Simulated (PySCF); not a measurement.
# H9NSi4: the cost of one run

Programs: PySCF 2.14.0, with density-fitted response routines of our own. Each step states its level of theory. These are calculated values for one molecule in the gas phase, unless marked as measured. Atoms are numbered from 0 throughout.

## (1) Starting geometry

14 atoms, charge 0, multiplicity 1; geometry from: GFN2-xTB. The atoms were then displaced at random by about 0.01 Å, so the start is not that level's minimum.

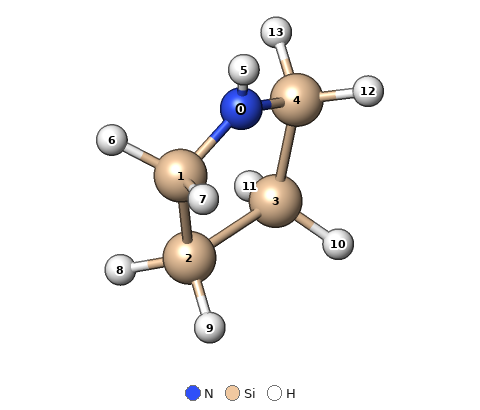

The starting geometry (nitrogen blue, silicon light orange, hydrogen white), atoms numbered.

## (2) Relaxing the molecule at PBE0-D3(BJ)/def2-SVP

What the job is given:

```
{"job": {"xc": "PBE0", "basis": "def2-SVP", "d3": "d3bj", "grid": 1, "shake": 0.01, "kind": "geom"}, "charge": 0, "multiplicity": 1}
N      0.483980    -1.465960     0.197040
Si    -1.277200    -1.290170     0.117110
Si    -1.562750     0.988730    -0.187780
Si     0.709510     1.704230    -0.203800
Si     1.780350    -0.311410     0.090270
H      0.766580    -2.387140     0.319130
H     -1.799410    -1.872270     1.358610
H     -1.718830    -2.156770    -0.974250
H     -2.369960     1.604210     0.896790
H     -2.298900     1.305130    -1.393370
H      1.074640     2.385020    -1.428350
H      1.020770     2.683060     0.851090
H      2.634890    -0.751840    -0.996460
H      2.549170    -0.449900     1.346210
```

Run with:

```console
OMP_NUM_THREADS=1 python probes_run.py task.json out
```

This one command runs all jobs of the session in turn.

**Question.** How long does this first job take on 1 thread of Arm Neoverse V1, shared host, and how much memory does it need?

About 38 s, with a peak of 0.52 GiB.
